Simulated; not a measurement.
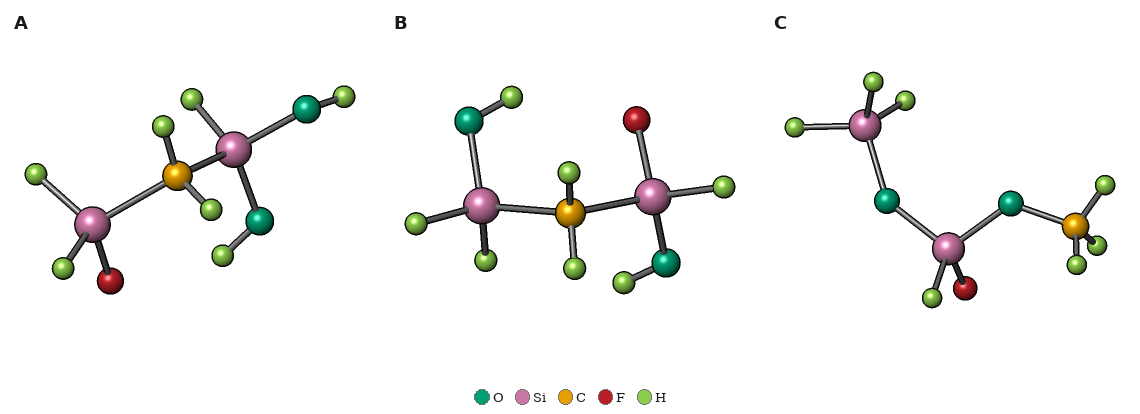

```sh
dft run in.yaml --threads 2 --pin off --events-out ev --progress --plain --max-ram 22528MiB --backend cuda --devices 0, --max-vram 18GiB
```

```yaml
crystal:
  periodic: [false, false, false]
  atoms:
    - {symbol: O, position_ang: [-2.048523, -0.063167, 0.211829]}
    - {symbol: Si, position_ang: [-0.644650, 0.291957, 0.981924]}
    - {symbol: O, position_ang: [-0.859274, 1.691890, 1.801189]}
    - {symbol: C, position_ang: [0.744422, 0.568289, -0.225808]}
    - {symbol: Si, position_ang: [1.129695, -0.894690, -1.290905]}
    - {symbol: F, position_ang: [-0.268327, -1.575701, -1.731649]}
    - {symbol: H, position_ang: [-2.015427, -0.752450, -0.456016]}
    - {symbol: H, position_ang: [-0.289568, -0.810131, 1.918358]}
    - {symbol: H, position_ang: [-1.603364, 1.746100, 2.402443]}
    - {symbol: H, position_ang: [1.648285, 0.838406, 0.333170]}
    - {symbol: H, position_ang: [0.477295, 1.425167, -0.853935]}
    - {symbol: H, position_ang: [1.838923, -0.537380, -2.543042]}
    - {symbol: H, position_ang: [1.890522, -1.928281, -0.547569]}
basis:
  gaussian: {orbitals: def2-TZVPP}
hamiltonian: {xc: pbe, dispersion: d4}
output: {forces: true, orbitals: {seedname: orbitals}}
```

> Which picture belongs to the input above?

A. The file holds CH7FO2Si2, `O[SiH](O)C[SiH2]F`.

Cost: 3 timed runs behind this (inputs of 13 atoms) took 2.2 to 67 s of wall time each, on one NVIDIA H100 GPU, with 2 threads of AMD EPYC 7R13. The hosts and some GPUs were shared with other jobs. The program was a development build.
